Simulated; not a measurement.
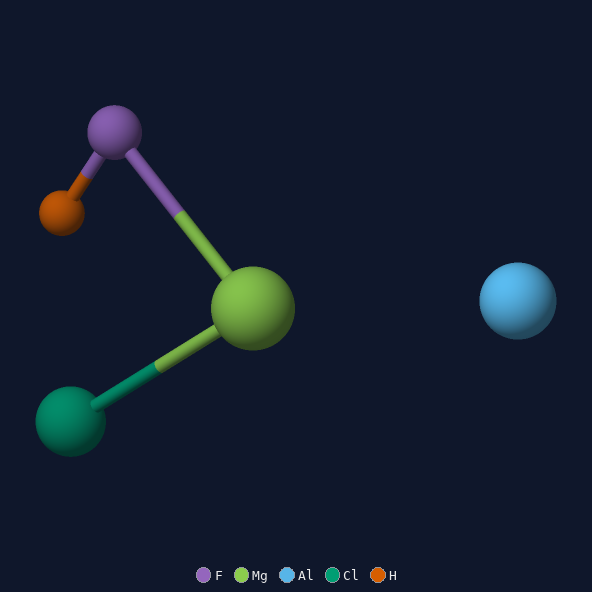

The geometry was computed by an optimisation with PBE0-D4/def2-TZVP. No frequency run is at hand to confirm it as a minimum. Level of theory: RKS PBE0-D4/def2-TZVPP.

> Give the LUMO energy (Kohn–Sham orbital) at this level.

−2.48 eV.

> Give the HOMO energy (Kohn–Sham orbital) at this level.

−5.01 eV.

Cost: the PBE0-D4/def2-TZVPP run behind this (5 atoms in its input) took 4.4 s of wall time on 2 threads of Arm Neoverse V1. The host was shared, so the time is rough. The program was a development build.
